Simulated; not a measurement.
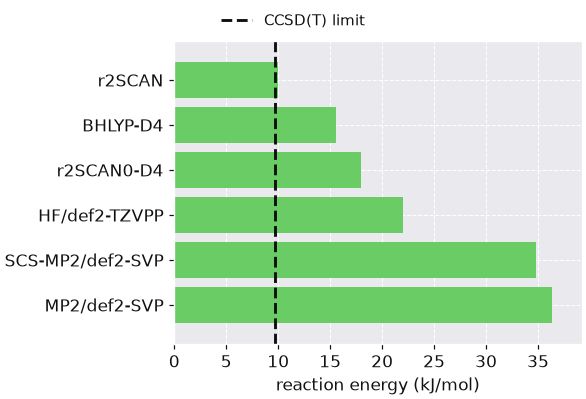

Electronic reaction energy of C₃H₃Cl₂F₃ (FC(F)(F)CC(Cl)Cl) + SnH₄ ([SnH4]) → CH₃F₃Sn (F[C](F)(F)[SnH3]) + C₂H₄Cl₂ (CC(Cl)Cl) (SMILES in brackets) at several levels (functionals in def2-TZVPP unless a basis is named), isolated molecules at PBE0-D4 triple-zeta geometries, minima by their frequencies, no zero-point or thermal terms. The line is frozen-core CCSD(T) at the basis limit (MP2 extrapolated from triple and quadruple zeta, plus CCSD(T) less MP2 in a smaller set). No dispersion term is added to r2SCAN. The distance of SCS-MP2/def2-SVP and MP2/def2-SVP to the limit includes basis error. Core potentials past Kr. The limit lies 8.5 kJ/mol from CCSD(T)/def2-TZVPP, so the line itself is uncertain by a part of that.

Q: Which level comes closest to the line (CCSD(T) limit), and which misses most?

A: Closest r2SCAN (10.0 kJ/mol), against 9.7 kJ/mol; farthest MP2/def2-SVP (36.3 kJ/mol).

Q: What range do the values span, the line included?

A: From 9.7 kJ/mol (CCSD(T) limit) to 36.3 kJ/mol (MP2/def2-SVP).

Known limits of this run: outer-core shells are correlated without core-valence functions, which makes the correlated values less sure; spin-orbit coupling is left out, and with Sn it can shift these values; one conformer of each flexible molecule.
